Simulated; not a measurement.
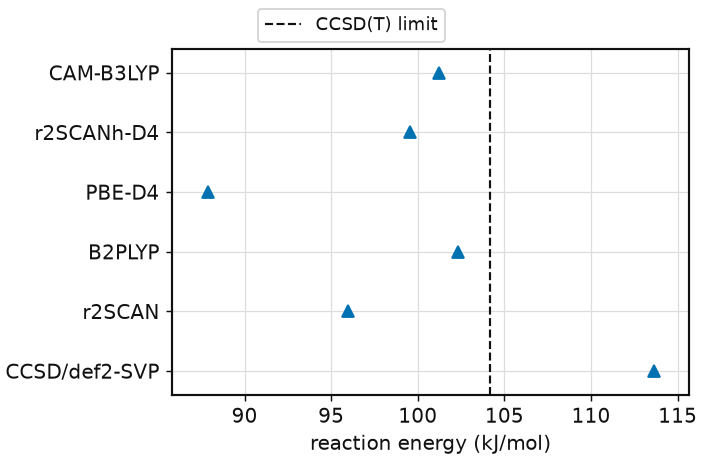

Electronic reaction energy of InHSF₂ ([F][In]([F])[SH]) + CH₄O (CO) → CH₃F₂InO (O[CH2][In]([F])[F]) + H₂S (S) (SMILES in brackets) at several levels (functionals in def2-TZVPP unless a basis is named), isolated molecules at PBE0-D4 triple-zeta geometries, minima by their frequencies, no zero-point or thermal terms. The line is frozen-core CCSD(T) at the basis limit (MP2 extrapolated from triple and quadruple zeta, plus CCSD(T) less MP2 in a smaller set). B2PLYP holds a correlation term that converges slowly with the basis, so part of the distance to the limit is basis error. No dispersion term is added to CAM-B3LYP, B2PLYP and r2SCAN. The distance of CCSD/def2-SVP to the limit includes basis error. Core potentials past Kr.

**What do zero-point energy and temperature add?**

Zero-point change −9.5 kJ/mol; at 298.15 K and 1 bar the CCSD(T) limit plus thermal terms gives an enthalpy of reaction of 96.1 and a free energy of 98.9 kJ/mol (harmonic PBE0-D4 modes, ideal gas).

**Which level comes closest to the line (CCSD(T) limit), and which misses most?**

Closest B2PLYP (102.3 kJ/mol), against 104.2 kJ/mol; farthest PBE-D4 (87.9 kJ/mol).

Caveats: outer-core shells are correlated without core-valence functions, which makes the correlated values less sure; spin-orbit coupling is left out, and with In it can shift these values; one conformer of each flexible molecule.
